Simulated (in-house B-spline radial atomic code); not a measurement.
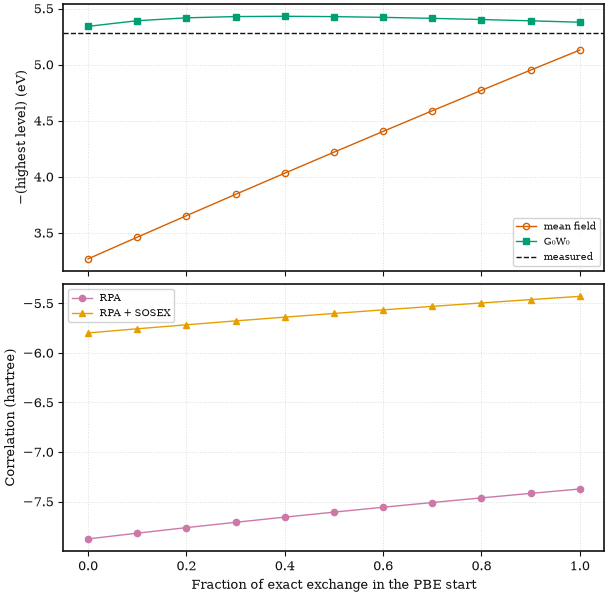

G₀W₀ and RPA for neutral radium ([Rn] 7s²) as exact exchange is mixed into the PBE start. All-electron spherical atom, scalar X2C, no spin-orbit coupling, Breit or QED terms; computed with a B-spline radial code.

**Where does the G₀W₀ correction vanish, and how does the correlation energy move?**

The mean-field binding energy of 7s runs from 3.27 eV at fraction 0 to 5.13 eV at 1, the G₀W₀ value only from 5.34 to 5.38 eV. The two curves don't cross in this range. The measured removal energy is 5.28 eV. The RPA correlation energy goes from −7.88 to −7.37 hartree, and with SOSEX from −5.80 to −5.43.

Cost: 10 timed runs behind this took 28 to 31 s of wall time each (median 29 s), on one thread (processor not recorded).
